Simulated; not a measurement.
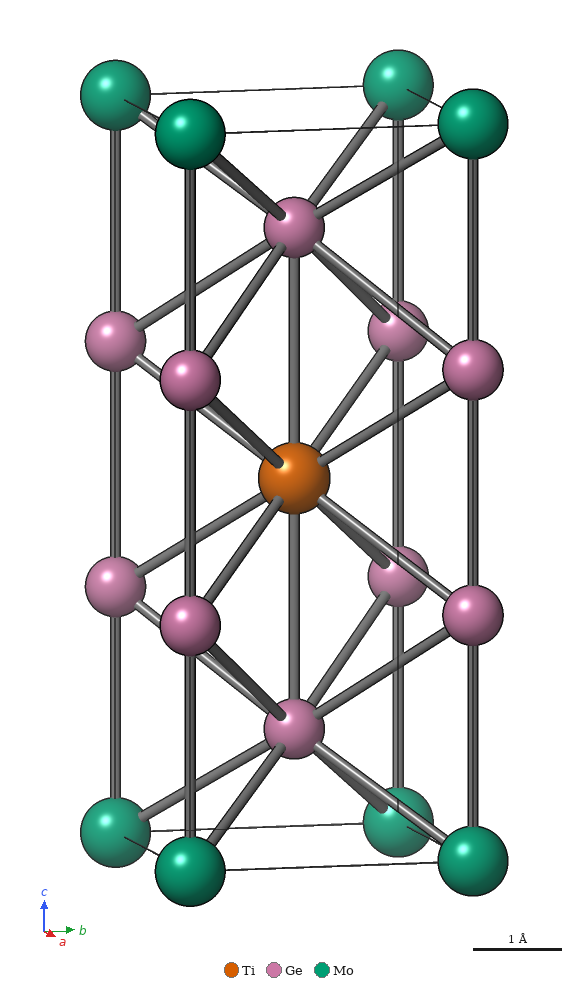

Ball-and-stick representation of a periodic structure, projected slightly off an axis. The edges of the conventional unit cell are marked. Cell: a = 3.34 Å, b = 3.34 Å, c = 8.50 Å, α = 90.00°, β = 90.00°, γ = 90.00°.

Origin of the cell: a structure type filled with these elements by a generator (whether the compound takes this form wasn't checked). Earlier steps of the study, as a rule a relaxation of our own, may have changed the cell and positions, so they can lie some per cent off the listed ones. It was run through an electronic-structure code as a DFT input.

Q: Describe the crystal.

A: Formula: TiGe₄Mo. The atoms follow space group P4/mmm (No. 123); the Bravais lattice is primitive tetragonal. Atoms per cell: 6 (1 Ti, 4 Ge, 1 Mo). Coordination numbers (contacts within bonding distance): Ti 10, Ge 10 and Mo 10. Not all metal-metal contacts are counted.

Results below were computed with DFT r2SCAN, scalar-relativistic, plane waves, PAW; the settings were 500 eV cutoff, a 12×12×6 k-point mesh, Gaussian smearing of 0.1 eV, no spin polarisation.

Q: Metal or not?

A: A metal: bands cross the Fermi level.

Q: Give the Bader charge of each element.

A: Ti +1.26 e; Ge -0.57 to -0.27 e; Mo +0.41 e.

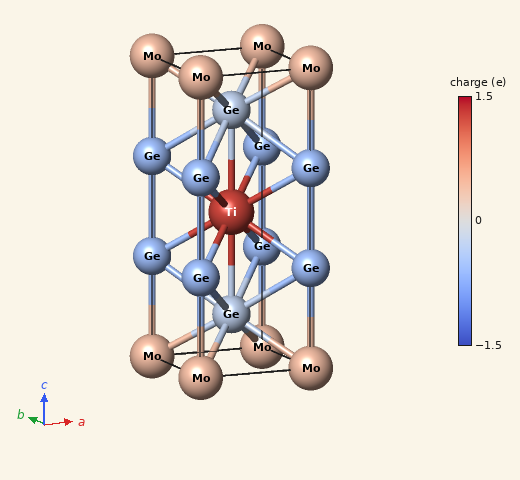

The atoms coloured by those charges. The run's cell of 6 atoms is drawn.

Q: Are forces and stress small enough to call this relaxed?

A: No. The largest force is 0.09 eV/Å, on Ge. The pressure is -3.2 GPa, so the cell would contract.

Run time: the r2SCAN single point behind this (6 atoms in its input) took 62 s on 4 threads of Intel Xeon Platinum 8488C (Sapphire Rapids), with a peak memory of 1.2 GiB. Launch command: `dft run input.yaml --threads 4 --pin off --max-ram 8192MiB --backend cpu --events-out ev --progress --plain --runs-dir out`. The host was shared, so the time is rough. The program was a development build.
